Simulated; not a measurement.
# AlPCl2 (slab): what the fields show

```yaml
crystal:
  lattice:
    - [3.82500, 0.00000, 0.00000]
    - [-1.91250, 3.31255, 0.00000]
    - [0.00000, 0.00000, 33.96000]
  atoms:
    - { symbol: Al, position: [0.33333, 0.66667, 0.48347] }
    - { symbol: P, position: [0.66667, 0.33333, 0.46048] }
    - { symbol: Cl, position: [0.33333, 0.66667, 0.54630] }
    - { symbol: Cl, position: [0.66667, 0.33333, 0.39842] }
```

Not relaxed (largest force 0.7 eV/Å).

All numbers below come from an electronic-structure code, DFT PBE+D3(BJ), scalar-relativistic, plane waves, PAW.

In a PAW calculation such maps are meaningful between the atoms, not at the nuclei.

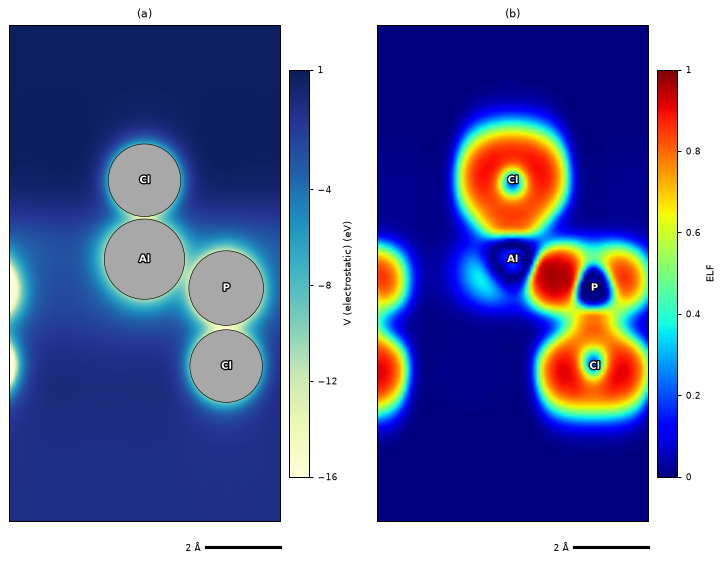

Figure 1. (a) electrostatic potential energy of an electron; (b) ELF on the (110) plane of the calculation cell, a cut from vacuum to vacuum. Grey discs cover the atomic cores in the potential map.

> Describe what can be read from this map.

Atoms in the plane: Al, P and Cl. P–Cl (2.11 Å): the ELF peaks at about 0.80 between the atoms: a polar covalent bond. Al–Cl (2.13 Å): the ELF peaks at about 0.85 in the valence shell of Cl, 0.9 Å from its nucleus, and is about 0.85 at the midpoint. Al–P (2.34 Å): the ELF peaks at about 0.95 between the atoms, as expected for a covalent bond. The ELF also peaks beside Cl, away from the bonds: lone-pair regions.

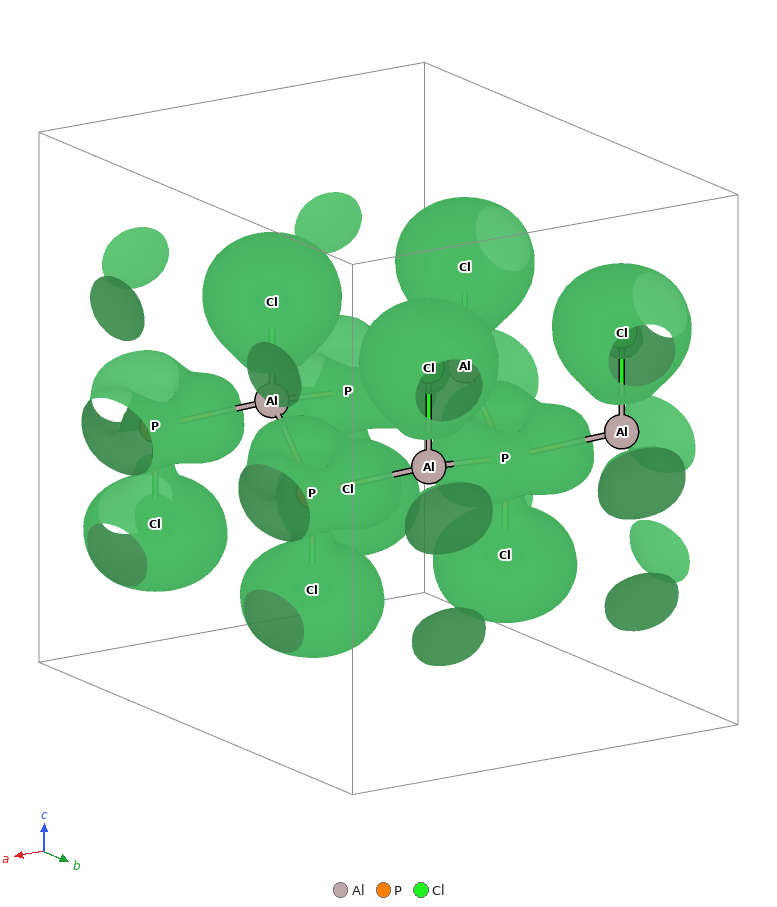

Figure 2. Isosurface of the ELF at 0.7 (green), seen at an oblique angle. Only the valence region is drawn (cores and ρ < 0.01 e/Å³ removed). Sticks mark near contacts.

> Identify the bonds, lone pairs and shells in this picture.

The ELF exceeds this value in two regions on Cl in which the atom's valence shell and bonds are merged and one region on P in which the atom's valence shell and bonds are merged, counted in one cell of 4 atoms. Counts are for one cell; the picture repeats the cell along the surface.

> Does the calculation give a band gap?

It is gapped, with a Kohn–Sham gap of 1.7 eV on the k-point mesh (the band edges may lie off the mesh, which would make the gap smaller).

The PBE+D3(BJ) single point behind this (4 atoms in its input) took 13 s of wall time on one thread of Arm Neoverse V1, with a peak memory of 0.47 GiB. Command: `dft run input.yaml --threads 1 --pin off --max-ram 3072MiB --backend cpu --events-out ev --progress --plain --runs-dir out`. The host was shared, so the time is rough. The program was a development build.
